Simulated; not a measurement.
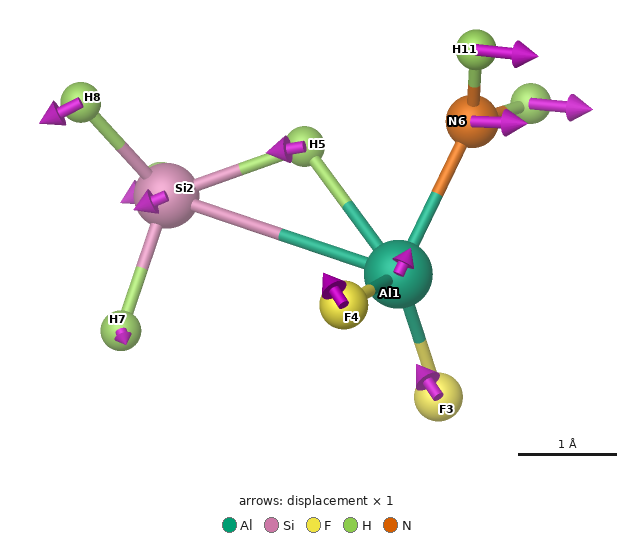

This is a relaxation of AlSiNH6F2 (started from a transition state, displaced along its imaginary mode). The starting structure is drawn; purple arrows show the displacements, at their true length. The two geometries are superimposed by the best rigid fit.

Style: ball-and-stick. Shown at a tilt.

All numbers below come from RKS PBE0-D4/def2-TZVP.

Input file:
```yaml
crystal:
  periodic: [false, false, false]
  atoms:
    - {symbol: Al, position_ang: [-0.900414, -0.896507, -0.030209]}
    - {symbol: Si, position_ang: [0.326630, 1.577824, -0.441284]}
    - {symbol: F, position_ang: [-1.186853, -1.335003, -1.601387]}
    - {symbol: F, position_ang: [-2.168664, -0.424100, 0.926875]}
    - {symbol: H, position_ang: [0.581116, 0.177486, 0.163780]}
    - {symbol: N, position_ang: [0.535630, -1.552233, 0.765656]}
    - {symbol: H, position_ang: [-0.988052, 1.950528, -1.072814]}
    - {symbol: H, position_ang: [0.545360, 2.479643, 0.702314]}
    - {symbol: H, position_ang: [1.374190, 1.709231, -1.465415]}
    - {symbol: H, position_ang: [1.228161, -2.106301, 0.287102]}
    - {symbol: H, position_ang: [0.652897, -1.580568, 1.765282]}
basis:
  gaussian: {orbitals: def2-TZVP}
hamiltonian: {xc: pbe0, dispersion: d4}
relax: {f_tol: 0.005, max_steps: 200}
```

Command:
```bash
dft run in.yaml --threads 8 --pin off --events-out ev --progress --plain --max-ram 19148MiB
```

### Describe the change and its energy.

The largest moves after the best rigid fit, 0.70 Å, are those of H10 and H11. Largest moves by element: H 0.70 Å, N 0.62 Å, F 0.46 Å, Si 0.38 Å, Al 0.31 Å. Near-neighbour distances that change, for instance: Al1–Si2 2.792 → 3.134 Å, Al1–H5 1.840 → 2.013 Å, Si2–H5 1.547 → 1.511 Å, Si2–H7 1.505 → 1.476 Å. Among the angles between lasting bonds that change: H5–Si2–H7 122.1° → 109.9°, H7–Si2–H8 107.7° → 112.1°, H5–Si2–H8 103.1° → 105.3°. Over 10 accepted moves (11 points after the start) the energy falls by 17.1 kcal/mol. The largest force component goes from 1.1 to 0.0043 eV/Å. The line search rejected the trial step at point 3 of the run, counted from 0. The run took 29 s on 8 threads of Arm Neoverse V1, on a shared host.
